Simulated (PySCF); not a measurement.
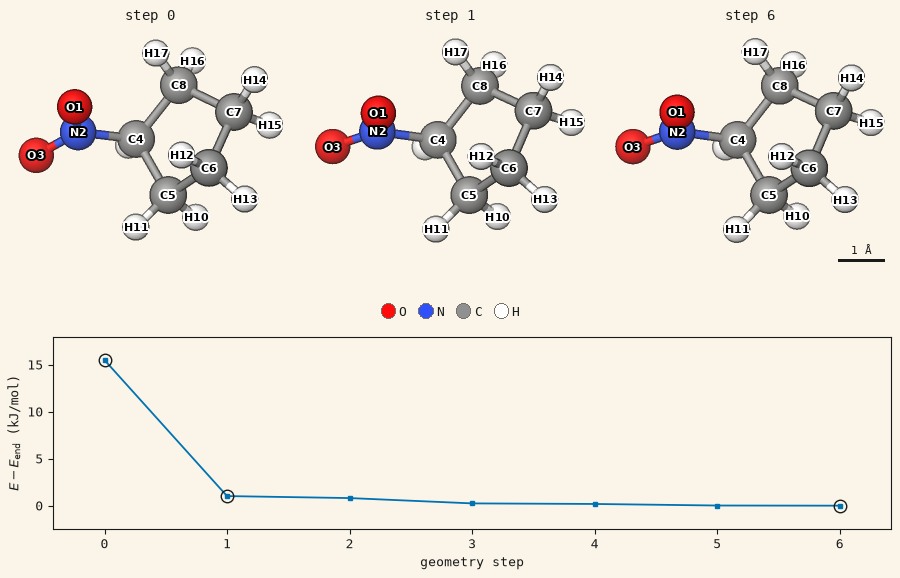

Frames of a relaxation of C₅H₉NO₂, marked on the history of the run. A ball-and-stick model, seen at a tilt.

The start comes from GFN2-xTB. Its atoms were then displaced at random by about 0.01 Å.

These are results of PBE0-D3(BJ)/def2-SVP geometry optimisation, gas phase in PySCF, not measurements. 

**What happens along the run?**

After 6 geometry steps the energy has fallen by 15.5 kJ/mol. The largest move after the best rigid fit is that of an O atom, 0.21 Å. Largest moves by element: O 0.21 Å, H 0.12 Å, C 0.05 Å, N 0.03 Å. Near-neighbour distances that change, for instance: C–N 1.453 → 1.507 Å, C–C 1.566 → 1.537 Å, N–O 1.182 → 1.211 Å, C–H 1.073 → 1.100 Å. Among the angles between lasting bonds that change: N–C–H 108.8° → 103.6°, O–N–C 120.6° → 117.8°, C–C–H 112.7° → 114.8°. From step 0 to 1: O atoms move most (0.21 Å), energy −14.5 kJ/mol. From step 1 to 6: an O atom moves most (0.04 Å), energy −1.02 kJ/mol.

```
step  E − E(0), kJ/mol
   0              0.00
   1            -14.48
   2            -14.69
   3            -15.25
   4            -15.31
   5            -15.48
   6            -15.50
```

Timing: the PBE0-D3(BJ)/def2-SVP geometry optimisation behind this (17 atoms in its input) took 83 s on one thread of Intel Xeon Platinum 8488C, with a peak memory of 0.73 GiB. The host was shared with other jobs, which can slow a run.
